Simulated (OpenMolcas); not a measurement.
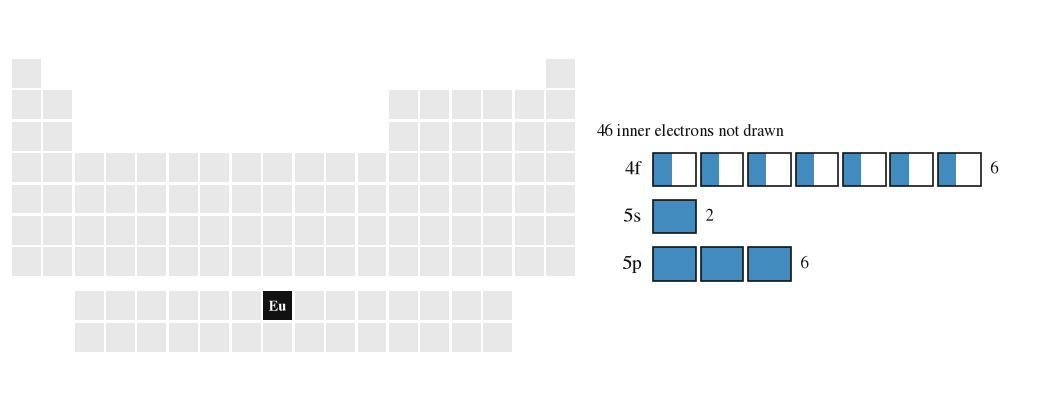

Left, the place of europium in the periodic table; right, the outer shells of the leading configuration of the lowest level: a box for each of the 2l + 1 orbitals, shaded by the share of the shell that is filled, with the electron count at the right.

## Multiconfigurational calculation: Eu³⁺ complex (part 1 of 2)

System: Eu³⁺ with 6 ligands (Cl and O; tetragonal octahedron, 2.88 Å), neutralised by 6 outer point charges of +0.83 e, whose field is part of the energies.
Method: state-averaged CASSCF, active space 6 electrons in the shell 4f, basis ANO-RCC-VDZP on the metal and ANO-RCC-VDZP on the ligands, DKH2 scalar Hamiltonian, spin-orbit coupling by RASSI with atomic mean-field integrals (OpenMolcas).

### Input
```
&GATEWAY
Coord
7

Eu 0.0 0.0 0.0
Cl 2.880000 0.000000 0.000000
Cl 0.000000 2.880000 0.000000
Cl -2.880000 0.000000 0.000000
Cl 0.000000 -2.880000 0.000000
O 0.000000 0.000000 2.473920
O 0.000000 0.000000 -2.473920
Basis=Eu.ANO-RCC-VDZP,Cl.ANO-RCC-VDZP,O.ANO-RCC-VDZP
Group=XYZ
NoMove
AngMom=0.0 0.0 0.0
AMFI
RICD
XField
3 Angstrom 0
5.480000 0.000000 0.000000 0.833333
0.000000 5.480000 0.000000 0.833333
0.000000 0.000000 5.073920 0.833333
&SEWARD
&RASSCF
FileOrb=start.orb
Symmetry=1
Spin=7
nActEl=6 0 0
Inactive=38 35
Ras2=0 7
CIRoot=7 7 1
SDav=7
CIMx=300
Iter=150 100
PrWF=0.3
OrbListing=Nothing
MaxOrb=0
LevShft=1.0
>>> COPY $Project.JobIph JOB001
&RASSCF
FileOrb=start.orb
Symmetry=1
Spin=5
nActEl=6 0 0
Inactive=38 35
Ras2=0 7
CIRoot=140 140 1
SDav=140
CIMx=300
Iter=150 100
PrWF=0.3
OrbListing=Nothing
MaxOrb=0
CIOnly
LevShft=1.0
>>> COPY $Project.JobIph JOB002
&RASSCF
FileOrb=start.orb
Symmetry=1
Spin=3
nActEl=6 0 0
Inactive=38 35
Ras2=0 7
CIRoot=162 162 1
SDav=588
CIMx=300
Iter=150 100
PrWF=0.3
OrbListing=Nothing
MaxOrb=0
CIOnly
LevShft=1.0
>>> COPY $Project.JobIph JOB003
&RASSI
NrOfJobIphs=2 7 73
1 2 3 4 5 6 7
1 2 3 4 5 6 7 8 9 10 11 12 13 14 15 16 17 18 19 20 21 22 23 24 25 26 27
28 29 30 31 32 33 34 35 36 37 38 39 40 41 42 43 44 45 46 47 48 49 50 51
52 53 54 55 56 57 58 59 60 61 62 63 64 65 66 67 68 69 70 71 72 73
IphNames
JOB001
JOB002
EJob
SpinOrbit
DIPRint=1.0
SOCoupling=1000.0
Subsets=2
Property=9
'ANGMOM' 1 'ANGMOM' 2 'ANGMOM' 3 'MLTPL  1' 1 'MLTPL  1' 2 'MLTPL  1' 3
'AMFI' 1 'AMFI' 2 'AMFI' 3
SOProperty=3
'ANGMOM' 1 'ANGMOM' 2 'ANGMOM' 3
```

The file start.orb holds starting orbitals from an earlier step. A driver script formed the levels outside the program, from RASSI's spin-orbit matrix and the active-space energies, averaged over the components of each term or state.

Launched with:
```bash
OMP_NUM_THREADS=1 MOLCAS_MEM=2457 MOLCAS_PROJECT=a pymolcas a.inp > a.log  # once for each step of the input, in one work folder
```

### Output (extracts)
```
--- SEWARD ---
Basis set label: EU.ANO-RCC...7S6P4D2F1G.

      Electronic valence basis set:
      ------------------
      Associated Effective Charge  63.000000 au
      Associated Actual Charge     63.000000 au
      Nuclear Model: Point charge

      Shell  nPrim  nBasis  Cartesian Spherical Contaminant
         s      25       7        X
         p      22       6        X
         d      15       4                 X
         f      11       2                 X
         g       4       1                 X
                  Relativistic Douglas-Kroll-Hess integrals:
                    - DKH order of Hamiltonian: 2
                    - DKH order of Properties : 0
                  Atomic mean-field integrals
--- RASSCF ---
Wave function specifications:
      -----------------------------

      Number of closed shell electrons         146
      Number of electrons in active shells       6
      Max number of holes in RAS1 space          0
      Max nr of electrons in RAS3 space          0
      Number of inactive orbitals               73
      Number of active orbitals                  7
      Number of secondary orbitals              88
      Spin quantum number                      3.0
      State symmetry                             1
Orbital specifications:
      -----------------------

      Symmetry species                           1   2
                                                ag  au
      Frozen orbitals                            0   0
      Inactive orbitals                         38  35
      Active orbitals                            0   7
      RAS1 orbitals                              0   0
      RAS2 orbitals                              0   7
      RAS3 orbitals                              0   0
      Secondary orbitals                        48  40
      Deleted orbitals                           0   0
      Number of basis functions                 86  82
      Number of CSFs                             7
      Number of root(s) required                 7
      Iter CI   SX   CI       RASSCF       Energy    max ROT     max BLB   max BLB  Level Ln srch  Step   QN
          iter iter root      energy       change     param      element    value   shift minimum  type update
 Nr of preliminary CI iterations:   1
      Total energies have been shifted. Add               -12000.00 au
        1   1    9    0  -828.82972267    0.00E+00  -9.25E-02   35  77 2 -6.07E-01*  1.67   0.00    SX    NO
        2   1   10    0  -829.89738126   -1.07E+00* -5.98E-02   35  77 2 -2.78E-01*  1.08   0.00    SX    NO
        3   1   10    0  -830.17645950   -2.79E-01* -3.65E-02   38  41 1  1.03E-01*  0.89   0.00    SX    NO
        4   1   10    0  -830.23273106   -5.63E-02* -2.58E-02   36  42 1 -6.53E-02*  0.84   0.00    SX    NO
        5   1    9    0  -830.25204984   -1.93E-02* -3.27E-02   36  42 1 -4.85E-02*  0.81   2.50    LS   YES
        6   1    9    0  -830.26311153   -1.11E-02* -1.71E-02   36  42 1 -2.35E-02*  0.78   1.21    QN   YES
        7   1    9    0  -830.26616417   -3.05E-03* -1.41E-02   35  78 1 -1.31E-02*  0.78   1.87    LS   YES
        8   1    9    0  -830.26701439   -8.50E-04* -3.55E-03   32  74 2 -1.33E-02*  0.78   1.06    QN   YES
        9   1    8    0  -830.26772333   -7.09E-04*  2.26E-03   38  41 1 -6.66E-03*  0.78   1.65    LS   YES
       10   1    8    0  -830.26785312   -1.30E-04* -2.27E-03   38  41 1 -3.95E-03*  0.78   1.02    QN   YES
       11   1    8    0  -830.26798033   -1.27E-04* -2.23E-03   38  41 1 -3.03E-03*  0.78   2.00    LS   YES
       12   1    8    0  -830.26802247   -4.21E-05*  1.09E-03    9  55 2  2.81E-03*  0.78   1.01    QN   YES
       13   1    8    0  -830.26805054   -2.81E-05* -1.12E-03   38  41 1 -1.49E-03*  0.78   1.26    QN   YES
       14   1    7    0  -830.26806068   -1.01E-05*  6.07E-04   38  41 1 -5.94E-04*  0.78   1.36    QN   YES
       15   1    7    0  -830.26806297   -2.29E-06*  2.70E-04   38  41 1 -2.29E-04*  0.78   1.35    QN   YES
       16   1    6    0  -830.26806355   -5.81E-07*  8.52E-05   31  43 1 -1.04E-04*  0.78   1.40    QN   YES
       17   1    6    0  -830.26806369   -1.40E-07*  2.94E-05   35  77 2 -6.48E-05   0.78   1.27    QN   YES
       18   1    5    0  -830.26806371   -2.49E-08*  2.60E-05   35  77 2 -4.25E-05   0.78   1.38    QN   YES
       19   1    5    0  -830.26806372   -7.73E-09   1.35E-05   35  77 2 -1.66E-05   0.78   1.38    QN   YES
      Convergence after 19 iterations
       20   1    5    0  -830.26806372   -2.08E-09   1.35E-05   35  52 2 -9.39E-06   0.78   1.38    QN   YES
      Natural orbitals and occupation numbers for root  1
      sym 2:   1.000000   1.000000   1.000000   0.000000   1.000000   1.000000   1.000000
      Natural orbitals and occupation numbers for root  2
      sym 2:   1.000000   1.000000   1.000000   1.000000  -0.000000   1.000000   1.000000
      Natural orbitals and occupation numbers for root  3
      sym 2:   1.000000   1.000000   1.000000   1.000000  -0.000000   1.000000   1.000000
::    RASSCF root number  1 Total energy: -12830.27373328
::    RASSCF root number  2 Total energy: -12830.27105055
::    RASSCF root number  3 Total energy: -12830.27105055
::    RASSCF root number  4 Total energy: -12830.26748803
::    RASSCF root number  5 Total energy: -12830.26701871
::    RASSCF root number  6 Total energy: -12830.26305248
::    RASSCF root number  7 Total energy: -12830.26305248
--- RASSCF ---
Wave function specifications:
      -----------------------------

      Number of closed shell electrons         146
      Number of electrons in active shells       6
      Max number of holes in RAS1 space          0
      Max nr of electrons in RAS3 space          0
      Number of inactive orbitals               73
      Number of active orbitals                  7
      Number of secondary orbitals              88
      Spin quantum number                      2.0
      State symmetry                             1
Orbital specifications:
      -----------------------

      Symmetry species                           1   2
                                                ag  au
      Frozen orbitals                            0   0
      Inactive orbitals                         38  35
      Active orbitals                            0   7
      RAS1 orbitals                              0   0
      RAS2 orbitals                              0   7
      RAS3 orbitals                              0   0
      Secondary orbitals                        48  40
      Deleted orbitals                           0   0
      Number of basis functions                 86  82
      Number of CSFs                           140
      Number of root(s) required               140
      Iter CI   SX   CI       RASSCF       Energy    max ROT     max BLB   max BLB  Level Ln srch  Step   QN
          iter iter root      energy       change     param      element    value   shift minimum  type update
 Nr of preliminary CI iterations:   1
        1   1    0    0-12830.04555577    0.00E+00   0.00E+00   36  43 2 -1.85E-02*  0.00   0.00    SX    NO
      Natural orbitals and occupation numbers for root  1
      sym 2:   0.961313   0.712940   0.961313   0.821417   0.852754   0.837509   0.852754
      Natural orbitals and occupation numbers for root  2
      sym 2:   0.910771   0.889765   0.920899   0.771929   0.752607   0.917580   0.836447
      Natural orbitals and occupation numbers for root  3
      sym 2:   0.920899   0.889765   0.752607   0.771929   0.836447   0.917580   0.910771
::    RASSCF root number  1 Total energy: -12830.15883906
::    RASSCF root number  2 Total energy: -12830.15871537
::    RASSCF root number  3 Total energy: -12830.15871537
::    RASSCF root number  4 Total energy: -12830.15697874
::    RASSCF root number  5 Total energy: -12830.15681921
::    RASSCF root number  6 Total energy: -12830.14339177
::    RASSCF root number  7 Total energy: -12830.14339177
::    RASSCF root number  8 Total energy: -12830.14330789
::    RASSCF root number  9 Total energy: -12830.14330665
::    RASSCF root number 10 Total energy: -12830.14303512
::    RASSCF root number 11 Total energy: -12830.14302915
::    RASSCF root number 12 Total energy: -12830.14273337
::    RASSCF root number 13 Total energy: -12830.14273337
::    RASSCF root number 14 Total energy: -12830.14229040
::    RASSCF root number 15 Total energy: -12830.14229040
::    RASSCF root number 16 Total energy: -12830.14166644
::    RASSCF root number 17 Total energy: -12830.14166633
::    RASSCF root number 18 Total energy: -12830.14164366
::    RASSCF root number 19 Total energy: -12830.14152305
::    RASSCF root number 20 Total energy: -12830.14101466
::    RASSCF root number 21 Total energy: -12830.14101466
::    RASSCF root number 22 Total energy: -12830.14081033
::    RASSCF root number 23 Total energy: -12830.13829385
::    RASSCF root number 24 Total energy: -12830.13809434
::    RASSCF root number 25 Total energy: -12830.13809434
::    RASSCF root number 26 Total energy: -12830.13721903
::    RASSCF root number 27 Total energy: -12830.13688501
::    RASSCF root number 28 Total energy: -12830.13529823
::    RASSCF root number 29 Total energy: -12830.13529823
::    RASSCF root number 30 Total energy: -12830.13421477
--- RASSCF ---
Wave function specifications:
      -----------------------------

      Number of closed shell electrons         146
      Number of electrons in active shells       6
      Max number of holes in RAS1 space          0
      Max nr of electrons in RAS3 space          0
      Number of inactive orbitals               73
      Number of active orbitals                  7
      Number of secondary orbitals              88
      Spin quantum number                      1.0
      State symmetry                             1
Orbital specifications:
      -----------------------

      Symmetry species                           1   2
                                                ag  au
      Frozen orbitals                            0   0
      Inactive orbitals                         38  35
      Active orbitals                            0   7
      RAS1 orbitals                              0   0
      RAS2 orbitals                              0   7
      RAS3 orbitals                              0   0
      Secondary orbitals                        48  40
      Deleted orbitals                           0   0
      Number of basis functions                 86  82
      Number of CSFs                           588
      Number of root(s) required               162
      Iter CI   SX   CI       RASSCF       Energy    max ROT     max BLB   max BLB  Level Ln srch  Step   QN
          iter iter root      energy       change     param      element    value   shift minimum  type update
 Nr of preliminary CI iterations:   1
        1   1    0    0-12830.03838832    0.00E+00   0.00E+00   36  43 2 -2.23E-02*  0.00   0.00    SX    NO
      Natural orbitals and occupation numbers for root  1
      sym 2:   0.893107   0.829116   0.849074   0.791239   0.897571   0.881882   0.858010
      Natural orbitals and occupation numbers for root  2
      sym 2:   0.893107   0.791239   0.897571   0.829116   0.849074   0.881882   0.858010
      Natural orbitals and occupation numbers for root  3
      sym 2:   0.865759   0.740130   0.909456   0.825808   0.909456   0.883632   0.865759
::    RASSCF root number  1 Total energy: -12830.06514593
::    RASSCF root number  2 Total energy: -12830.06514593
::    RASSCF root number  3 Total energy: -12830.06508931
::    RASSCF root number  4 Total energy: -12830.06312423
::    RASSCF root number  5 Total energy: -12830.06312423
::    RASSCF root number  6 Total energy: -12830.06283861
::    RASSCF root number  7 Total energy: -12830.06283861
::    RASSCF root number  8 Total energy: -12830.06191810
::    RASSCF root number  9 Total energy: -12830.06191810
::    RASSCF root number 10 Total energy: -12830.06077574
::    RASSCF root number 11 Total energy: -12830.06077562
::    RASSCF root number 12 Total energy: -12830.05966916
::    RASSCF root number 13 Total energy: -12830.05966916
::    RASSCF root number 14 Total energy: -12830.05881741
::    RASSCF root number 15 Total energy: -12830.05881524
::    RASSCF root number 16 Total energy: -12830.05828654
::    RASSCF root number 17 Total energy: -12830.05828654
::    RASSCF root number 18 Total energy: -12830.05809360
::    RASSCF root number 19 Total energy: -12830.05806530
::    RASSCF root number 20 Total energy: -12830.05806530
::    RASSCF root number 21 Total energy: -12830.05805736
::    RASSCF root number 22 Total energy: -12830.05801284
::    RASSCF root number 23 Total energy: -12830.05799570
::    RASSCF root number 24 Total energy: -12830.05790909
::    RASSCF root number 25 Total energy: -12830.05790909
::    RASSCF root number 26 Total energy: -12830.05788828
::    RASSCF root number 27 Total energy: -12830.05588939
::    RASSCF root number 28 Total energy: -12830.05588939
::    RASSCF root number 29 Total energy: -12830.05577494
::    RASSCF root number 30 Total energy: -12830.05577468
```

(Continued in part 2.) Outcome of the run: converged.

Run time: the OpenMolcas run behind this (7 atoms in its input) needed 94 s of wall time on one thread of Arm Neoverse V2. The host was shared with other jobs, which can slow a run.
